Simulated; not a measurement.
# RbLi3Rh: a trial structure relaxed, part 2 of 3

The task: take a trial cell of RbLi3Rh to zero force and stress.

DFT PBE, scalar-relativistic, plane waves, PAW.

### 3 A loose first relaxation

File input.yaml:

```yaml
crystal:
  lattice:
    - [4.44686171, 0.0, 0.0]
    - [0.0, 4.44686171, 0.0]
    - [0.0, 0.0, 4.44686171]
  atoms:
    - { symbol: Rb, position: [0.0, 0.0, 0.0] }
    - { symbol: Li, position: [0.0, 0.5, 0.5] }
    - { symbol: Li, position: [0.5, 0.0, 0.5] }
    - { symbol: Li, position: [0.5, 0.5, 0.0] }
    - { symbol: Rh, position: [0.5, 0.5, 0.5] }
basis:
  ecutwfc: 420
kpoints:
  mp_grid: { grid: [4, 4, 4] }
hamiltonian:
  xc: pbe
scf:
  occupations: { method: gaussian, width: 0.1 }
  lower_state_search: "off"
output:
  forces: true
  stress: true
  eigenvalues: true
relax:
  adjacent_minimum: "off"
  f_tol: 0.04
  max_steps: 70
  cell: { stress_tol: 0.4 }
```

Started as:

```sh
dft run input.yaml --threads 1 --pin off --max-ram 2048MiB --backend cpu --events-out ev --progress --plain --runs-dir out
```

What it wrote:

```text
Warning: RAYON_NUM_THREADS=1 ignored (pool sized by the plan → 1); use --threads N
Engine: dft, x86_64-unknown-linux-gnu
[... 5 set-up lines as earlier in the session ...]
  parameter kappa = 0.804
  parameter beta = 0.06672455060314922
  exchange = pbe_x(kappa = kappa, mu = beta*pi^2/3)
  correlation = pbe_c(beta = beta)
Crystal: 5 atoms, lattice volume = 87.935 Å³
Basis set: ecut = 420 eV, 1743 PW (Γ), exchange–correlation on 60×60×60 points (8 copies of the dense FFT grid, shifted against one another)
Bands: 23, of which v1, the nominal top of the filled ones, is band 18 counted from 1 (17 counted from 0)
[... 1 set-up line as earlier in the session ...]
Space group: Pm-3m (ITA 221), of the structure as read, at distance tolerance 4.4e-5 Å
k-points: 10 of 64
Non-local potential: Rb, projectors of the file, l = 0: 3, l = 1: 2, l = 2: 2
Non-local potential: Li, projectors of the file, l = 0: 3, l = 1: 2, l = 2: 1
Non-local potential: Rh, projectors of the file, l = 0: 3, l = 1: 2, l = 2: 2, l = 3: 1
PAW form: soft (Blöchl's): semilocal exchange-correlation on the pseudo side does not see the compensation charge
PAW one-centre angular grid: Rb, 110 points (default); XC on 64 Gauss nodes
PAW one-centre angular grid: Li, 110 points (default); XC on 64 Gauss nodes
PAW one-centre angular grid: Rh, 590 points (default); XC on 64 Gauss nodes
Initial density: superposition of atomic densities (neutral atoms: chi_scale 0, normalization atom), corrected by the library's trained network
Initial wavefunctions: pseudopotential atomic-orbital guess
Functional: x = pbe(κ = 0.804, μ = 0.2195149727645171), c = pbe(β = 0.06672455060314922)
SCF iter   1: F=—  HF=-10282.207576 eV  |F-HF|=—  |Δ(HF+E_count)|=         —  Δρ=7.47e-3  dr2=4.83e-2  ethr=1.77e-3  ⟨swp⟩=6.2  Hψ=1097  notcnv=0
preconditioner: auto → Resta (q_TF=auto, 2.340 Å⁻¹)  ε∞=6.0  [insulator: Δε(μ)=0.630 eV  Ē_g=7.693 eV  σ=0.100 eV  W_gap=0.52  n_scr=18 (ndim 8)  ℏωp=17.3 eV  f_vac=0.000  D(μ)=5.16/eV (n_scr^D=56)  ε∞_Penn≈6.0]
SCF iter   2: F=—  HF=-10282.203295 eV  |F-HF|=—  |Δ(HF+E_count)|=   4.28e-3  Δρ=2.91e-3  dr2=5.93e-3  ethr=1.38e-4  ⟨swp⟩=1.0  Hψ=310  notcnv=0
SCF iter   3: F=—  HF=-10282.202126 eV  |F-HF|=—  |Δ(HF+E_count)|=   1.17e-3  Δρ=5.93e-4  dr2=4.39e-4  ethr=1.69e-5  ⟨swp⟩=2.0  Hψ=251  notcnv=0
SCF iter   4: F=—  HF=-10282.202034 eV  |F-HF|=—  |Δ(HF+E_count)|=   9.11e-5  Δρ=1.50e-4  dr2=1.51e-5  ethr=1.25e-6  ⟨swp⟩=2.1  Hψ=283  notcnv=0
SCF iter   5: F=—  HF=-10282.202157 eV  |F-HF|=—  |Δ(HF+E_count)|=   1.23e-4  Δρ=2.46e-5  dr2=6.84e-7  ethr=4.32e-8  ⟨swp⟩=2.1  Hψ=316  notcnv=0
SCF iter   6: F=-10282.202157 eV  HF=-10282.202157 eV  |F-HF|=1.29e-8  |Δ(HF+E_count)|=   5.73e-8  Δρ=5.91e-6  dr2=4.40e-8  ethr=2.86e-10  ⟨swp⟩=9.4  Hψ=1190  notcnv=0
SCF 1 converged in 6 iterations: F = -10282.202157 eV  dr2 = 4.40e-8
relax step   1: F+E_penalty+E_count = -10282.20215725 eV  Δ(F+E_penalty+E_count) = +0.000e0 eV  max|allowed force component| = 6.260e-29 eV/Å  Δτ_max = 0.0000 Å  P = +13.176 GPa  Ω = 87.935 Å³  (6 SCF iters, dr2 threshold 1.00e-7 eV, accepted)
Crystal: 5 atoms, lattice volume = 101.432 Å³
Basis set: ecut = 420 eV, 1935 PW (Γ), exchange–correlation on 60×60×60 points (8 copies of the dense FFT grid, shifted against one another)
Initial density: handed on by an earlier stage of this run
Initial wavefunctions: those handed on with the density
iter 1 solved again at ethr=2.29e-4 eV; its pass at ethr=3.10e-3 eV (dr2=8.02e-2 eV) is discarded
SCF iter   1: F=—  HF=-10282.999529 eV  |F-HF|=—  |Δ(HF+E_count)|=         —  Δρ=8.51e-3  dr2=8.88e-2  ethr=2.29e-4  ⟨swp⟩=1.0  Hψ=1271  notcnv=0
preconditioner: auto → Kerker (q_TF=auto, 2.285 Å⁻¹)  [metal: Δε(μ)=0.083 eV  Ē_g=7.408 eV  σ=0.100 eV  W_gap=0.43  n_scr=18 (ndim 8)  ℏωp=16.1 eV  f_vac=0.000  D(μ)=3.55/eV (n_scr^D=26)]
SCF iter   2: F=—  HF=-10282.984434 eV  |F-HF|=—  |Δ(HF+E_count)|=   1.51e-2  Δρ=3.58e-3  dr2=1.74e-2  ethr=2.29e-4  ⟨swp⟩=1.6  Hψ=243  notcnv=0
SCF iter   3: F=—  HF=-10282.980817 eV  |F-HF|=—  |Δ(HF+E_count)|=   3.62e-3  Δρ=1.28e-3  dr2=5.08e-3  ethr=4.99e-5  ⟨swp⟩=2.0  Hψ=266  notcnv=0
SCF iter   4: F=—  HF=-10282.979530 eV  |F-HF|=—  |Δ(HF+E_count)|=   1.29e-3  Δρ=4.12e-4  dr2=4.69e-4  ethr=1.45e-5  ⟨swp⟩=1.8  Hψ=268  notcnv=0
SCF iter   5: F=—  HF=-10282.979448 eV  |F-HF|=—  |Δ(HF+E_count)|=   8.23e-5  Δρ=1.14e-4  dr2=1.46e-5  ethr=1.34e-6  ⟨swp⟩=2.1  Hψ=329  notcnv=0
SCF iter   6: F=—  HF=-10282.979451 eV  |F-HF|=—  |Δ(HF+E_count)|=   3.63e-6  Δρ=3.78e-5  dr2=1.95e-6  ethr=4.18e-8  ⟨swp⟩=2.2  Hψ=365  notcnv=0
SCF iter   7: F=-10282.979452 eV  HF=-10282.979452 eV  |F-HF|=1.97e-7  |Δ(HF+E_count)|=   8.05e-7  Δρ=1.35e-5  dr2=3.54e-7  ethr=1.43e-9  ⟨swp⟩=7.0  Hψ=1095  notcnv=0
SCF 2 converged in 7 iterations: F = -10282.979452 eV  dr2 = 3.54e-7
relax step   2: F+E_penalty+E_count = -10282.97945180 eV  Δ(F+E_penalty+E_count) = -7.773e-1 eV  max|allowed force component| = 2.313e-29 eV/Å  Δτ_max = 0.0000 Å  P = +5.980 GPa  Ω = 101.432 Å³  energy of the carried Pulay correction = -1.175e-3 eV  (7 SCF iters, dr2 threshold 5.00e-7 eV, accepted)
Crystal: 5 atoms, lattice volume = 116.193 Å³
Basis set: ecut = 420 eV, 2301 PW (Γ), exchange–correlation on 60×60×60 points (8 copies of the dense FFT grid, shifted against one another)
iter 1 solved again at ethr=4.36e-4 eV; its pass at ethr=3.10e-3 eV (dr2=1.53e-1 eV) is discarded
SCF iter   1: F=—  HF=-10283.325761 eV  |F-HF|=—  |Δ(HF+E_count)|=         —  Δρ=9.66e-3  dr2=1.55e-1  ethr=4.36e-4  ⟨swp⟩=1.0  Hψ=1456  notcnv=0
preconditioner: auto → Resta (q_TF=auto, 2.234 Å⁻¹)  ε∞=5.4  [insulator: Δε(μ)=0.123 eV  Ē_g=7.128 eV  σ=0.100 eV  W_gap=0.59  n_scr=26 (ndim 8)  ℏωp=15.0 eV  f_vac=0.000  D(μ)=2.43/eV (n_scr^D=18)  ε∞_Penn≈5.4]
SCF iter   2: F=—  HF=-10283.303910 eV  |F-HF|=—  |Δ(HF+E_count)|=   2.19e-2  Δρ=3.23e-3  dr2=1.55e-2  ethr=4.36e-4  ⟨swp⟩=1.9  Hψ=249  notcnv=0
SCF iter   3: F=—  HF=-10283.301641 eV  |F-HF|=—  |Δ(HF+E_count)|=   2.27e-3  Δρ=9.97e-4  dr2=1.92e-3  ethr=4.43e-5  ⟨swp⟩=2.0  Hψ=271  notcnv=0
SCF iter   4: F=—  HF=-10283.301326 eV  |F-HF|=—  |Δ(HF+E_count)|=   3.15e-4  Δρ=2.71e-4  dr2=1.59e-4  ethr=5.48e-6  ⟨swp⟩=2.0  Hψ=282  notcnv=0
SCF iter   5: F=—  HF=-10283.301545 eV  |F-HF|=—  |Δ(HF+E_count)|=   2.19e-4  Δρ=9.30e-5  dr2=1.32e-5  ethr=4.54e-7  ⟨swp⟩=2.4  Hψ=347  notcnv=0
SCF iter   6: F=—  HF=-10283.301544 eV  |F-HF|=—  |Δ(HF+E_count)|=   1.28e-6  Δρ=2.56e-5  dr2=7.45e-7  ethr=3.76e-8  ⟨swp⟩=2.3  Hψ=342  notcnv=0
SCF iter   7: F=-10283.301544 eV  HF=-10283.301544 eV  |F-HF|=1.97e-7  |Δ(HF+E_count)|=   3.22e-7  Δρ=1.09e-5  dr2=2.34e-7  ethr=1.43e-9  ⟨swp⟩=6.3  Hψ=1024  notcnv=0
SCF 3 converged in 7 iterations: F = -10283.301544 eV  dr2 = 2.34e-7
relax step   3: F+E_penalty+E_count = -10283.30154400 eV  Δ(F+E_penalty+E_count) = -3.221e-1 eV  max|allowed force component| = 1.692e-29 eV/Å  Δτ_max = 0.0000 Å  P = +1.425 GPa  Ω = 116.193 Å³  energy of the carried Pulay correction = -2.284e-3 eV  (7 SCF iters, dr2 threshold 5.00e-7 eV, accepted)
Crystal: 5 atoms, lattice volume = 121.724 Å³
Basis set: ecut = 420 eV, 2373 PW (Γ), exchange–correlation on 60×60×60 points (8 copies of the dense FFT grid, shifted against one another)
iter 1 solved again at ethr=6.37e-5 eV; its pass at ethr=3.10e-3 eV (dr2=2.23e-2 eV) is discarded
SCF iter   1: F=—  HF=-10283.331548 eV  |F-HF|=—  |Δ(HF+E_count)|=         —  Δρ=3.56e-3  dr2=2.35e-2  ethr=6.37e-5  ⟨swp⟩=1.2  Hψ=1270  notcnv=0
preconditioner: auto → Resta (q_TF=auto, 2.217 Å⁻¹)  ε∞=5.4  [insulator: Δε(μ)=0.145 eV  Ē_g=6.975 eV  σ=0.100 eV  W_gap=0.67  n_scr=26 (ndim 8)  ℏωp=14.7 eV  f_vac=0.000  D(μ)=2.24/eV (n_scr^D=18)  ε∞_Penn≈5.4]
SCF iter   2: F=—  HF=-10283.328527 eV  |F-HF|=—  |Δ(HF+E_count)|=   3.02e-3  Δρ=1.21e-3  dr2=2.46e-3  ethr=6.37e-5  ⟨swp⟩=1.4  Hψ=236  notcnv=0
SCF iter   3: F=—  HF=-10283.328194 eV  |F-HF|=—  |Δ(HF+E_count)|=   3.33e-4  Δρ=3.02e-4  dr2=1.53e-4  ethr=7.04e-6  ⟨swp⟩=2.0  Hψ=270  notcnv=0
SCF iter   4: F=—  HF=-10283.328626 eV  |F-HF|=—  |Δ(HF+E_count)|=   4.32e-4  Δρ=8.77e-5  dr2=2.12e-5  ethr=4.37e-7  ⟨swp⟩=2.0  Hψ=341  notcnv=0
SCF iter   5: F=—  HF=-10283.328618 eV  |F-HF|=—  |Δ(HF+E_count)|=   7.75e-6  Δρ=3.11e-5  dr2=2.80e-6  ethr=6.07e-8  ⟨swp⟩=2.1  Hψ=372  notcnv=0
SCF iter   6: F=-10283.328618 eV  HF=-10283.328618 eV  |F-HF|=5.02e-8  |Δ(HF+E_count)|=   5.59e-7  Δρ=9.02e-6  dr2=1.00e-7  ethr=1.43e-9  ⟨swp⟩=7.2  Hψ=1144  notcnv=0
SCF 4 converged in 6 iterations: F = -10283.328618 eV  dr2 = 1.00e-7
relax step   4: F+E_penalty+E_count = -10283.32861774 eV  Δ(F+E_penalty+E_count) = -2.707e-2 eV  max|allowed force component| = 1.131e-28 eV/Å  Δτ_max = 0.0000 Å  P = +0.195 GPa  Ω = 121.724 Å³  energy of the carried Pulay correction = -2.660e-3 eV  (6 SCF iters, dr2 threshold 5.00e-7 eV, accepted)
Basis set: ecut = 420 eV, 2373 PW (Γ), exchange–correlation on 72×72×72 points (8 copies of the dense FFT grid, shifted against one another)
Initial wavefunctions: pseudopotential atomic-orbital guess (no wavefunctions were taken with the density)
iter 1 solved again at ethr=3.62e-6 eV; its pass at ethr=3.10e-3 eV (dr2=1.27e-3 eV) is discarded
SCF iter   1: F=—  HF=-10283.323682 eV  |F-HF|=—  |Δ(HF+E_count)|=         —  Δρ=1.79e-3  dr2=4.88e-4  ethr=3.62e-6  ⟨swp⟩=3.0  Hψ=1652  notcnv=0
preconditioner: auto → Resta (q_TF=auto, 2.217 Å⁻¹)  ε∞=5.5  [insulator: Δε(μ)=0.152 eV  Ē_g=6.946 eV  σ=0.100 eV  W_gap=0.70  n_scr=26 (ndim 8)  ℏωp=14.7 eV  f_vac=0.000  D(μ)=2.27/eV (n_scr^D=18)  ε∞_Penn≈5.5]
SCF iter   2: F=—  HF=-10283.341233 eV  |F-HF|=—  |Δ(HF+E_count)|=   1.76e-2  Δρ=8.67e-4  dr2=5.63e-5  ethr=1.39e-6  ⟨swp⟩=2.0  Hψ=294  notcnv=0
SCF iter   3: F=—  HF=-10283.346095 eV  |F-HF|=—  |Δ(HF+E_count)|=   4.86e-3  Δρ=3.79e-4  dr2=2.03e-5  ethr=1.61e-7  ⟨swp⟩=2.0  Hψ=284  notcnv=0
SCF iter   4: F=—  HF=-10283.347130 eV  |F-HF|=—  |Δ(HF+E_count)|=   1.04e-3  Δρ=2.09e-5  dr2=2.00e-7  ethr=5.80e-8  ⟨swp⟩=2.0  Hψ=294  notcnv=0
SCF iter   5: F=—  HF=-10283.347136 eV  |F-HF|=—  |Δ(HF+E_count)|=   5.58e-6  Δρ=5.63e-6  dr2=3.09e-8  ethr=5.71e-10  ⟨swp⟩=2.0  Hψ=406  notcnv=0
SCF iter   6: F=-10283.347136 eV  HF=-10283.347136 eV  |F-HF|=1.01e-9  |Δ(HF+E_count)|=   1.51e-7  Δρ=1.20e-6  dr2=2.40e-9  ethr=9.14e-12  ⟨swp⟩=3.0  Hψ=926  notcnv=0
SCF 5 converged in 6 iterations: F = -10283.347136 eV  dr2 = 2.40e-9
relax step   5: F+E_penalty+E_count = -10283.34713598 eV  Δ(F+E_penalty+E_count) = -1.852e-2 eV  max|allowed force component| = 2.976e-28 eV/Å  Δτ_max = 0.0000 Å  P = +0.534 GPa  Ω = 121.724 Å³  stress off target by 5.34e-1 GPa  SCF on the basis re-selected at this cell (its energy is not comparable with the rows above)  (6 SCF iters)
basis re-selected at this cell: Δ(F+E_penalty+E_count) = -1.852e-2 eV, ΔP = +0.339 GPa vs the last step (what re-selecting the basis moved, of the pressure what is left beyond the Pulay correction that the steps carried, after the strain that the cell walked since its last selection, with what the two solves' SCF thresholds leave and, on support functions, any second-order correction that the steps lacked; it is no measure of the basis error at this ecutwfc). The dense FFT grid was sized anew with the basis: this SCF ran on 36×36×36 points, the steps before it on 30×30×30, so part of this shift can come from that change (see relax.cell in the input reference). This SCF's stress stands 5.34e-1 GPa from its target on what of the cell is left free (relax.cell.stress_tol is 4.00e-1 GPa) and its largest allowed force component is 2.98e-28 eV/Å (relax.f_tol is 4.00e-2 eV/Å): not within both, so this SCF does not close the relaxation
Crystal: 5 atoms, lattice volume = 124.414 Å³
Basis set: ecut = 420 eV, 2469 PW (Γ), exchange–correlation on 72×72×72 points (8 copies of the dense FFT grid, shifted against one another)
iter 1 solved again at ethr=1.39e-5 eV; its pass at ethr=3.10e-3 eV (dr2=4.85e-3 eV) is discarded
SCF iter   1: F=—  HF=-10283.352826 eV  |F-HF|=—  |Δ(HF+E_count)|=         —  Δρ=1.74e-3  dr2=5.97e-3  ethr=1.39e-5  ⟨swp⟩=1.2  Hψ=1236  notcnv=0
preconditioner: auto → Resta (q_TF=auto, 2.208 Å⁻¹)  ε∞=5.4  [insulator: Δε(μ)=0.153 eV  Ē_g=6.915 eV  σ=0.100 eV  W_gap=0.69  n_scr=26 (ndim 8)  ℏωp=14.5 eV  f_vac=0.000  D(μ)=2.20/eV (n_scr^D=18)  ε∞_Penn≈5.4]
SCF iter   2: F=—  HF=-10283.352114 eV  |F-HF|=—  |Δ(HF+E_count)|=   7.12e-4  Δρ=5.43e-4  dr2=5.58e-4  ethr=1.39e-5  ⟨swp⟩=1.7  Hψ=246  notcnv=0
SCF iter   3: F=—  HF=-10283.352045 eV  |F-HF|=—  |Δ(HF+E_count)|=   6.89e-5  Δρ=1.40e-4  dr2=3.19e-5  ethr=1.60e-6  ⟨swp⟩=2.0  Hψ=268  notcnv=0
SCF iter   4: F=—  HF=-10283.352171 eV  |F-HF|=—  |Δ(HF+E_count)|=   1.26e-4  Δρ=2.82e-5  dr2=2.95e-6  ethr=9.12e-8  ⟨swp⟩=2.0  Hψ=292  notcnv=0
iter 5 did not close the SCF: its close was put off for the readings that it lacked (scf_convergence_deferred on its scf_iter line)
SCF iter   5: F=-10283.352171 eV  HF=-10283.352171 eV  |F-HF|=1.31e-7  |Δ(HF+E_count)|=   5.72e-7  Δρ=1.13e-5  dr2=2.03e-7  ethr=8.44e-9  ⟨swp⟩=2.0  Hψ=294  notcnv=0
SCF iter   6: F=-10283.352171 eV  HF=-10283.352171 eV  |F-HF|=1.11e-9  |Δ(HF+E_count)|=   5.68e-9  Δρ=1.96e-6  dr2=6.96e-9  ethr=5.79e-10  ⟨swp⟩=3.1  Hψ=798  notcnv=0
SCF 6 converged in 6 iterations: F = -10283.352171 eV  dr2 = 6.96e-9
relax step   6: F+E_penalty+E_count = -10283.35217069 eV  Δ(F+E_penalty+E_count) = -5.035e-3 eV  max|allowed force component| = 2.689e-29 eV/Å  Δτ_max = 0.0000 Å  P = +0.093 GPa  Ω = 124.414 Å³  energy of the carried Pulay correction = -1.639e-4 eV  (6 SCF iters, dr2 threshold 5.00e-7 eV, accepted)
iter 1 solved again at ethr=7.37e-7 eV; its pass at ethr=3.10e-3 eV (dr2=2.58e-4 eV) is discarded
SCF iter   1: F=—  HF=-10283.351808 eV  |F-HF|=—  |Δ(HF+E_count)|=         —  Δρ=1.30e-4  dr2=7.43e-7  ethr=7.37e-7  ⟨swp⟩=2.8  Hψ=1637  notcnv=0
preconditioner: auto → Resta (q_TF=auto, 2.208 Å⁻¹)  ε∞=5.4  [insulator: Δε(μ)=0.157 eV  Ē_g=6.900 eV  σ=0.100 eV  W_gap=0.71  n_scr=26 (ndim 8)  ℏωp=14.5 eV  f_vac=0.000  D(μ)=2.22/eV (n_scr^D=18)  ε∞_Penn≈5.4]
SCF iter   2: F=—  HF=-10283.352212 eV  |F-HF|=—  |Δ(HF+E_count)|=   4.04e-4  Δρ=6.55e-5  dr2=1.32e-7  ethr=2.12e-9  ⟨swp⟩=2.4  Hψ=403  notcnv=0
SCF iter   3: F=—  HF=-10283.352305 eV  |F-HF|=—  |Δ(HF+E_count)|=   9.36e-5  Δρ=8.63e-6  dr2=4.18e-9  ethr=3.78e-10  ⟨swp⟩=2.0  Hψ=397  notcnv=0
iter 4 did not close the SCF: its close was put off for the readings that it lacked (scf_convergence_deferred on its scf_iter line)
SCF iter   4: F=-10283.352307 eV  HF=-10283.352307 eV  |F-HF|=6.72e-9  |Δ(HF+E_count)|=   1.60e-6  Δρ=8.32e-7  dr2=1.21e-9  ethr=1.20e-11  ⟨swp⟩=2.8  Hψ=417  notcnv=0
iter 5 did not close the SCF: its close was put off for the readings that it lacked (scf_convergence_deferred on its scf_iter line)
SCF iter   5: F=-10283.352307 eV  HF=-10283.352307 eV  |F-HF|=9.46e-11  |Δ(HF+E_count)|=   7.63e-9  Δρ=1.81e-7  dr2=1.29e-10  ethr=3.45e-12  ⟨swp⟩=1.1  Hψ=231  notcnv=0
SCF iter   6: F=-10283.352307 eV  HF=-10283.352307 eV  |F-HF|=1.82e-12  |Δ(HF+E_count)|=  1.46e-11  Δρ=5.25e-8  dr2=5.55e-12  ethr=1.00e-12  ⟨swp⟩=2.0  Hψ=548  notcnv=0
SCF 7 converged in 6 iterations: F = -10283.352307 eV  dr2 = 5.55e-12
relax step   7: F+E_penalty+E_count = -10283.35230700 eV  Δ(F+E_penalty+E_count) = -1.363e-4 eV  max|allowed force component| = 2.667e-29 eV/Å  Δτ_max = 0.0000 Å  P = +0.089 GPa  Ω = 124.414 Å³  stress off target by 8.93e-2 GPa  SCF on the basis re-selected at this cell (its energy is not comparable with the rows above)  (6 SCF iters)
basis re-selected at this cell: Δ(F+E_penalty+E_count) = -1.363e-4 eV, ΔP = -0.004 GPa vs the last step (what re-selecting the basis moved, of the pressure what is left beyond the Pulay correction that the steps carried, after the strain that the cell walked since its last selection, with what the two solves' SCF thresholds leave and, on support functions, any second-order correction that the steps lacked; it is no measure of the basis error at this ecutwfc). This SCF's stress stands 8.93e-2 GPa from its target on what of the cell is left free (relax.cell.stress_tol is 4.00e-1 GPa) and its largest allowed force component is 2.67e-29 eV/Å (relax.f_tol is 4.00e-2 eV/Å): within both
SCF converged after 6 iterations
Free energy (F): -10283.352307 eV
Harris-Foulkes:  -10283.352307 eV  (|F-HF|=1.82e-12)
Internal energy: -10283.341223 eV  (E = F + TS)
E sigma→0 (E₀):  -10283.346765 eV
Entropy (-TS):   -0.011084 eV (-2.217 meV/atom)
Fermi energy:    4.507790 eV
--- Per-component energies (eV) ---
  E_band       = -682.709547
  E_kinetic    = 835.254808
  E_local      = -4247.530610  (includes V_loc(G=0)·N_el)
  E_nonlocal   = 434.789795
  E_hartree    = 1549.798820
  E_xc         = -382.427509
  E_vxc        = -453.795698  (∫ρ·V_xc dr)
  E_paw        = -6270.982036  (= ΣΔE_a)
  E_vpaw       = -351.026448  (= ΣTr[D̂ρ^β])
  E_aug_tail   = 0.000911  (compensation charges beyond the density's cutoff)
  E_ewald      = -2202.245402
  E_smearing   = -0.011084  (= −TS)
  E_closure    = 0.000000  (closes the sum)
  Σ components = -10283.352307   (vs F -10283.352307, Δ=0.00e0)
--- Forces (eV/Å), atoms counted from 1 ---
  atom   1  Rb     0.00000000     0.00000000     0.00000000
  atom   2  Li     0.00000000     0.00000000    -0.00000000
  atom   3  Li     0.00000000     0.00000000     0.00000000
  atom   4  Li    -0.00000000    -0.00000000     0.00000000
  atom   5  Rh     0.00000000     0.00000000     0.00000000
  max |Σ_I F_I| component: 3.50e-29 eV/Å
--- Stress (GPa, compression-positive) ---
        0.089326       0.000000       0.000000
        0.000000       0.089326      -0.000000
        0.000000      -0.000000       0.089326
  P = ⅓ Tr σ = 0.0893 GPa (0.893 kbar)
--- Band table (eV; the first three rows and the last of 10) ---
  k-point 0: bands = ["-72.0717", "-41.7091", "-41.7061", "-41.7061", "-40.0358", "-40.0358", "-40.0358", "-23.3435", "-7.4634", "-7.4634", "-7.4634", "1.2015", "3.4581", "3.4581", "3.8054", "3.8054", "3.8054", "5.9705", "5.9705", "5.9705", "7.0839", "7.0839", "8.6819"]
  k-point 1: bands = ["-72.0717", "-41.7103", "-41.7076", "-41.7061", "-40.0358", "-40.0358", "-40.0324", "-23.3427", "-7.5006", "-7.4594", "-7.4594", "1.5746", "3.4375", "3.5101", "3.6997", "3.6997", "3.8199", "4.4527", "6.0372", "6.0372", "6.8116", "8.0326", "9.4249"]
  k-point 2: bands = ["-72.0717", "-41.7126", "-41.7081", "-41.7061", "-40.0358", "-40.0358", "-40.0291", "-23.3418", "-7.5371", "-7.4554", "-7.4554", "2.3557", "3.0353", "3.4884", "3.5664", "3.6064", "3.6064", "3.8347", "6.0522", "6.0522", "6.5683", "9.2739", "9.5813"]
  k-point 9: bands = ["-72.0717", "-41.7126", "-41.7126", "-41.7126", "-40.0290", "-40.0290", "-40.0290", "-23.3383", "-7.5215", "-7.5215", "-7.5215", "3.2259", "3.2259", "3.2259", "3.2345", "3.4862", "3.4862", "5.1763", "5.1763", "5.1763", "7.1085", "7.1085", "7.1085"]
--- Relaxed structure (5 steps of the walk, 5 accepted, 2 SCFs on fresh bases) ---
  F+E_penalty+E_count = -10283.35230700 eV   max|allowed force component| = 2.667e-29 eV/Å   (the final SCF, on the basis selected at the relaxed cell)
  cell:  # Å, volume = 124.4136 Å³
    - [4.992169039325071, -2.4996965736526e-33, 1.6691392851356043e-33]
    - [-2.4996965736526e-33, 4.992169039325071, 0.0]
    - [1.6691392851356043e-33, 0.0, 4.992169039325071]
  atoms:
    - { symbol: Rb, position: [-7.21831136138123e-36, -3.688105961499672e-36, -9.022889202214398e-38] }
    - { symbol: Li, position: [-7.218311361647124e-36, 0.5, 0.5] }
    - { symbol: Li, position: [0.5, 4.150529033112804e-36, 0.5] }
    - { symbol: Li, position: [0.5, 0.5, 8.120600282354102e-37] }
    - { symbol: Rh, position: [0.5, 0.5, 0.5] }
```

Run time: 18 s. Hardware: 1 thread of AMD EPYC 7R43 (Zen 3), shared host; peak memory 0.44 GiB.

The steps of the relaxation:

```
step  energy from step 1 (eV/cell)  largest force component (eV/Å)  pressure (GPa)  volume (Å³)
   1                        0.0000                          0.0000           13.18        87.93
   2                       -0.7773                          0.0000            5.98       101.43
   3                       -1.0994                          0.0000            1.42       116.19
   4                       -1.1265                          0.0000            0.20       121.72
   5                       -1.1450                          0.0000            0.53       121.72
   6                       -1.1500                          0.0000            0.09       124.41
   7                       -1.1501                          0.0000            0.09       124.41
```

Step 1 is the start. Steps 5, 7 each repeat the geometry before them on a plane-wave basis chosen anew, so the energy can jump there without any move.

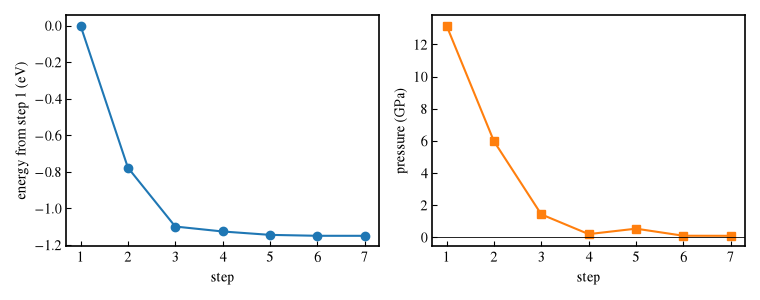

Energy and pressure along the relaxation.

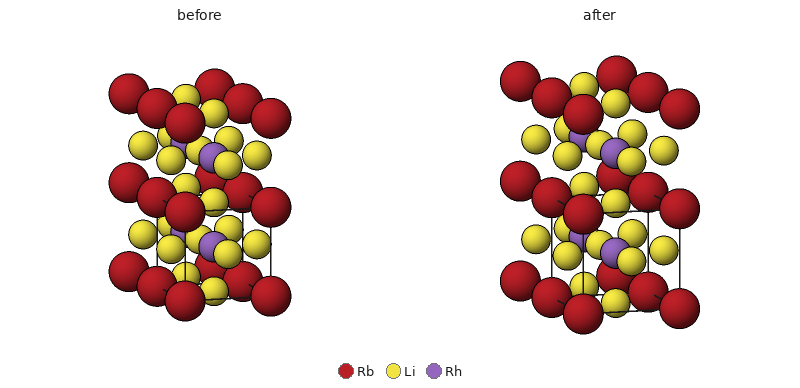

The structure before (left) and after (right) the relaxation, drawn at the same scale.

|  | before | after | change |
| --- | --- | --- | --- |
| a (Å) | 4.447 | 4.992 | +12.3 % |
| b (Å) | 4.447 | 4.992 | +12.3 % |
| c (Å) | 4.447 | 4.992 | +12.3 % |
| volume (Å³/atom) | 17.59 | 24.88 | +41.5 % |
| shortest distance (Å) | 2.223 | 2.496 | +12.3 % |
| space group (0.01 Å) | Pm-3m | Pm-3m | same |

Forces and stress were held to the start's 48 operations: a distortion of lower symmetry was not tested.

(Continued in part 3 of 3.)
